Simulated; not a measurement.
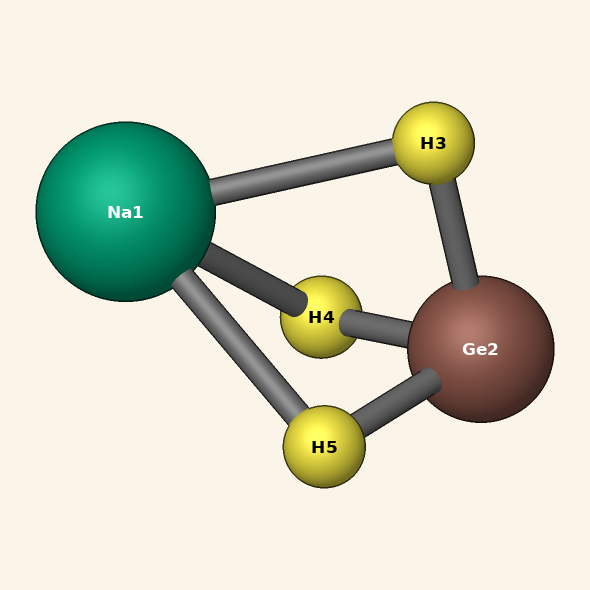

The questions are on Mulliken charges. The geometry was computed by an optimisation with PBE-D4/def2-SVP. No frequency run is at hand to confirm it as a minimum. Method: RKS PBE-D4/def2-SVP.

Give the Mulliken charges atom by atom.

| atom | value (e) |
| --- | --- |
| Na1 | 0.38 |
| Ge2 | −0.11 |
| H3 | −0.09 |
| H4 | −0.09 |
| H5 | −0.09 |

Mulliken values depend strongly on the basis set and can even reverse the polarity of a bond.

The run behind this (5 atoms in its input) took 15 s on 2 threads of Arm Neoverse V2. The host was shared, and the program was a development build.
